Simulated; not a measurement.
# One crystal, many levels of theory: SnO2 (1T monolayer), part 2 of 2

Aim: the gap of SnO2 (1T monolayer) at several levels of theory on one structure, with the time that each takes.

Density functionals, hybrids and G0W0, plane waves, PAW. Known limits of the many-body steps: not at the basis limit; coarse mesh for a sheet; no spin-orbit coupling.

So far. Step 5 (HSE06 on the 6×6×1 mesh): The gap stands +1.62 eV against PBEsol. Step 6 (PBE0 on the 6×6×1 mesh): The gap stands +2.36 eV against PBEsol.

In doubt: masses and optical values from hybrid runs of this build are listed as unsure (step 8), which bears on the screening that GW takes from such a start.

## 7. G0W0@PBEsol, 6×6×1 mesh, 465 empty bands, screening to 90 eV, PAW set soft_1 files

G0W0 replaces the xc potential by the self-energy, built once from these orbitals. Only a window of levels is corrected, while the sums run over the empty bands that the input names. This step takes PAW set soft_1 files.

This step: G0W0 on PBEsol, plane waves, PAW; PAW set soft_1.

File input.yaml:

```yaml
crystal:
  lattice:
    - [3.1913106965, 0.0, 0.0]
    - [-1.5956553482, 2.7637561345, 0.0]
    - [0.0, 0.0, 27.2]
  atoms:
    - { symbol: Sn, position: [0.0, 0.0, 0.5] }
    - { symbol: O, position: [0.3333333333, 0.6666666667, 0.5369635201] }
    - { symbol: O, position: [0.6666666667, 0.3333333333, 0.4630364799] }
  periodic: [true, true, false]
kpoints:
  mp_grid: { grid: [6, 6, 1] }
hamiltonian:
  xc: pbesol
  pseudopotentials: { kind: paw, paw: { folder: soft_1 }, xc_functional: pbe }
scf:
  occupations: { method: fixed }
  convergence: { dr2_threshold: 1.0e-10 }
gw:
  n_empty_bands: 465
  ecut_chi: 90.0
  qp_bands: [v2, c2]
  qp_kpoints: band_edges
  screening: { model: contour_deformation }
```

Run with:

```
$ dft run input.yaml --threads 4 --pin off --max-ram 17510MiB --backend cpu --events-out ev --progress --plain --runs-dir out
```

Numbers of over 12 decimals in the logs are rounded to 6 here.

The log of the run:

```text
[...]
Crystal: 3 atoms, lattice volume = 239.904 Å³
Basis set: ecut = 420 eV, 4759 PW (Γ)
Bands: 17, of which v1, the nominal top of the filled ones, is band 13 counted from 1 (12 counted from 0)
Symmetry: 12 space group operations
[...]
k-points: 7 of 36
[...]
1    15     -1.7047    -9.1917    -3.4006   -13.9794  0.8226    -0.2935    -0.3177  root
[...]
6    12     -8.5476   -26.1851     4.5255   -20.5370  0.7477    -9.6963    -9.6702  root
     6    13     -8.5476   -26.1851     4.5255   -20.5370  0.7477    -9.6963    -9.6702  root
     6    14     -1.8720   -15.1059    -3.9145   -21.0335  0.7808     0.2163     0.1412  root
     6    15      1.5988    -8.5745    -4.4944   -14.6396  0.7760     3.1809     3.1695  root
[key lines of the parts left out:]
SCF converged after 10 iterations
Free energy (F): -7071.076332 eV
Fermi energy:    -8.422911 eV
```

Run time: 2.3 min. Hardware: 4 threads of Arm Neoverse V1, shared host; peak memory 2.3 GiB; 9 min of CPU time.

Numbers from this step:

| Item | Value |
| --- | --- |
| bands summed | 478 |
| plane waves in the screening matrix | 505 |
| G0W0 gap on the mesh | 5.229 eV |
| k of the valence top | 0.1667, 0.3333, 0 |
| k of the conduction bottom | 0, 0, 0 |
| starting gap on the mesh | 2.820 eV |
| least direct G0W0 gap on the computed points | 5.810 eV |

The gap on the mesh goes from 2.82 eV to 5.23 eV, a correction of +2.41 eV. Between the two edge states, bare exchange in place of the xc potential would open the gap by 9.38 eV, and correlation takes back 6.97 eV. The start differs from the 2.80 eV found before because this mesh misses an edge.

## 8. G0W0@HSE06, 6×6×1 mesh, 216 empty bands, screening to 54 eV, PAW set soft_1 files

One-shot GW remembers its start. Another functional's orbitals and levels show by how much. Bands and cutoff are not those of the step before, so part of the change comes from them.

This step: G0W0 on HSE06, plane waves, PAW; PAW set soft_1.

input.yaml, the sections that differ from step 7:

```yaml
hamiltonian:
  xc: hse06
  pseudopotentials: { kind: paw, paw: { folder: soft_1 } }
scf:
  occupations: { method: fixed }
gw:
  n_empty_bands: 216
  ecut_chi: 54.0
  qp_bands: [v2, c2]
  qp_kpoints: band_edges
  screening: { model: contour_deformation }
# crystal, kpoints: as in step 7
```

The log of the run:

```text
[...]
Crystal: 3 atoms, lattice volume = 239.904 Å³
Basis set: ecut = 420 eV, 4759 PW (Γ)
Bands: 17, of which v1, the nominal top of the filled ones, is band 13 counted from 1 (12 counted from 0)
Symmetry: 12 space group operations
[...]
k-points: 7 of 36
[...]
SCF iter   4: F=-7158.603133 eV  HF=-7158.603622 eV  |F-HF|=4.90e-4  |Δ(HF+E_count)|=   7.98e-3  Δρ=7.53e-4  dr2=6.16e-4  ethr=4.26e-4  ⟨swp⟩=2.3  Hψ=563  notcnv=0  defer=2
[...]
1    14     -3.9194   -13.3769    -2.4505   -17.4184  0.8528    -2.3112    -2.3285  root
     1    15     -1.0890    -8.0917    -2.8261   -12.1579  0.8661     0.1640     0.1511  root
[...]
6    12     -9.7366   -26.2791     4.0628   -21.9254  0.7978   -10.0285   -10.0276  root
     6    13     -9.7366   -26.2791     4.0628   -21.9254  0.7978   -10.0285   -10.0276  root
     6    14     -0.9745   -14.5348    -3.2284   -19.8123  0.8308     1.1208     1.0746  root
     6    15      2.5212    -7.7890    -3.6065   -12.7590  0.8305     3.9085     3.8848  root
[key lines of the parts left out:]
Free energy (F): -7162.236604 eV
Fermi energy:    -9.627219 eV
```

The job ended after 2.8 min (4 threads; peak memory 2.6 GiB).

This step gave:

```
bands summed                                 : 229
plane waves in the screening matrix          : 183
G0W0 gap on the mesh                         : 6.092 eV
k of the valence top                         : 0.1667, 0.3333, 0
k of the conduction bottom                   : 0, 0, 0
starting gap on the mesh                     : 4.445 eV
least direct G0W0 gap on the computed points : 6.590 eV
```

Against the run with 6×6×1 mesh, 465 empty bands, screening to 90 eV, PAW set soft_1 files on PBEsol, the gap moves by +0.86 eV, while the start moved by +1.63 eV.

## 9. All levels together

Times are wall times on 4 threads of Arm Neoverse V1, shared host, good to a factor of about two. G0W0 rows are gaps on the mesh, lowered by the amount that the mesh misses the start's edges, a rough step that assumes the same correction there, and left as they are where G0W0 moved an edge. Each GW time includes its own self-consistent start, and the row with a band path holds that path's cost.

| level | mesh | empty bands, cutoff | gap (eV) | least direct gap (eV) | time |
| --- | --- | --- | --- | --- | --- |
| PBEsol | 9×9×1 | - | 2.80 | 3.40 | 2.4 s |
| PBEsol+SOC | 9×9×1 | - | 2.80 | 3.40 | 20 s |
| r2SCAN | 9×9×1 | - | 3.41 | 4.00 | 4.4 s |
| HSE06 | 6×6×1 | - | 4.42 | 4.98 | 41 s |
| PBE0 | 6×6×1 | - | 5.16 | 5.72 | 40 s |
| G0W0@PBEsol | 6×6×1 | 465, 90 eV | 5.20 | - | 2.3 min |
| G0W0@HSE06 | 6×6×1 | 216, 54 eV | 6.06 | - | 2.8 min |

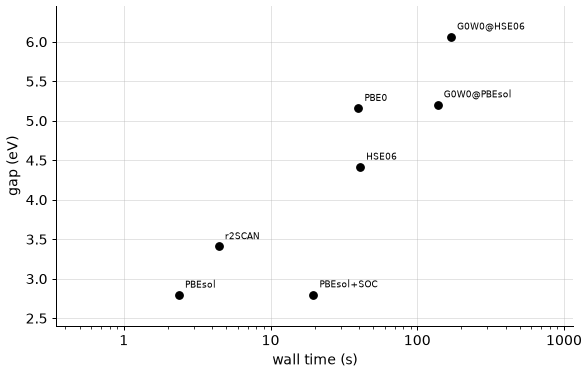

Gap against wall time for each level.

## 10. Summary of results

```json
{
  "PBEsol": "2.80 eV",
  "PBEsol+SOC": "2.80 eV",
  "r2SCAN": "3.41 eV",
  "HSE06": "4.42 eV",
  "PBE0": "5.16 eV",
  "G0W0@PBEsol": "5.20 eV (478 bands)",
  "G0W0@HSE06": "6.06 eV (229 bands)",
  "how G0W0 is read": "gap on the mesh, lowered by the amount that the mesh misses the start's edges, a rough step that assumes the same correction there",
  "known limits": "not at the basis limit; coarse mesh for a sheet; no spin-orbit coupling"
}
```

The lowest rung within 0.25 eV of G0W0@PBEsol is PBE0 (5.16 eV), though that yardstick moves with the start of G0W0. Of the functionals, PBE0 lies nearest G0W0@PBEsol (−0.05 eV), at 0.29 times its time. The G0W0 values span 0.86 eV over their starting points, which themselves span 1.62 eV; the highest and lowest are at different counts of bands, so the spread is not like for like. PBE0 lies 0.74 eV above HSE06, from the long-range exchange that HSE06 screens away. Spin-orbit coupling changes the PBEsol gap by +0.004 eV; only rows marked SOC hold it. The G0W0 rows differ in bands and cutoff, so their differences hold a basis part of either sign. Bands and cutoff are finite, so the gap is not at the basis limit. The miss can reach some tenths of an eV and take either sign; the mesh is an error of its own. The mesh in the plane is coarse for a sheet; gap and any exciton binding can still move on denser ones.

[Paths, hosts, dates, memory and timing lines, banners, echoed tables and standing remarks are left out of the program output.]

[Logs are printed without paths, hosts, clocks, repeated set-up lines and the standing remarks that a program may print on its own settings, such as how far it seeks lower states.]

[Runs of the session that timed out or met a known fault of the program may be left out.]

[Cells called generated may have been cut or substituted from an entry of the Crystallography Open Database or the Materials Project.]

[Hosts, paths, dates, database ids (printed as entryN), source tags and the programs' standing remarks are cut or masked in the printed files.]
